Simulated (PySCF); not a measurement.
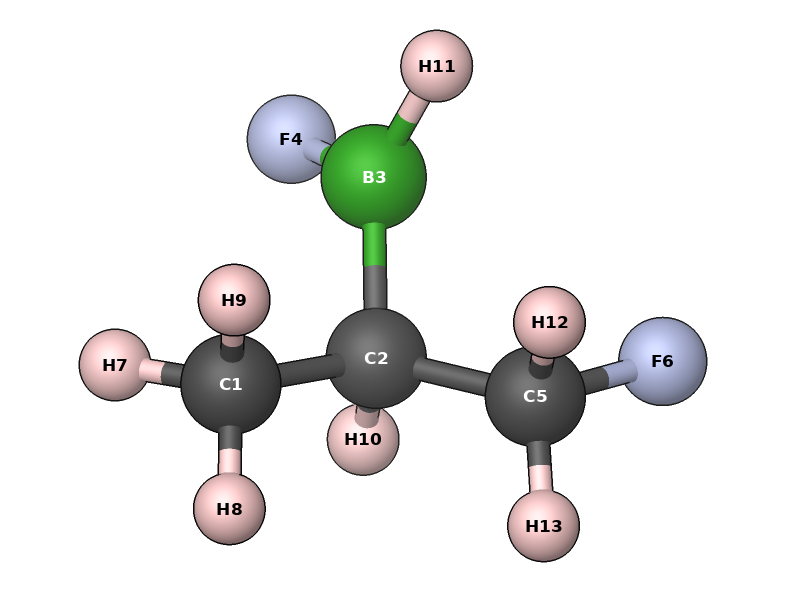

The geometry was computed by an optimisation with PBE0-D3(BJ)/def2-SVP. No frequency run is at hand to confirm it as a minimum. Level of theory: delta-SCF UKS PBE0, pcX-2 on the ionised atom, pcseg-1 elsewhere, spin-free X2C (PySCF 2.14.0).

Give the core-electron binding energies (to vacuum) of C1 1s, C2 1s, B3 1s, F4 1s, C5 1s, F6 1s.

| atom | level | binding energy (eV) |
| --- | --- | --- |
| C1 | 1s | 290.8 |
| C2 | 1s | 290.3 |
| B3 | 1s | 197.6 |
| F4 | 1s | 692.3 |
| C5 | 1s | 292.7 |
| F6 | 1s | 691.6 |

The PySCF run behind this (13 atoms in its input) needed 40 s of wall time on one thread of Arm Neoverse V2, with a peak memory of 0.59 GiB. The host was shared, so the time is rough.
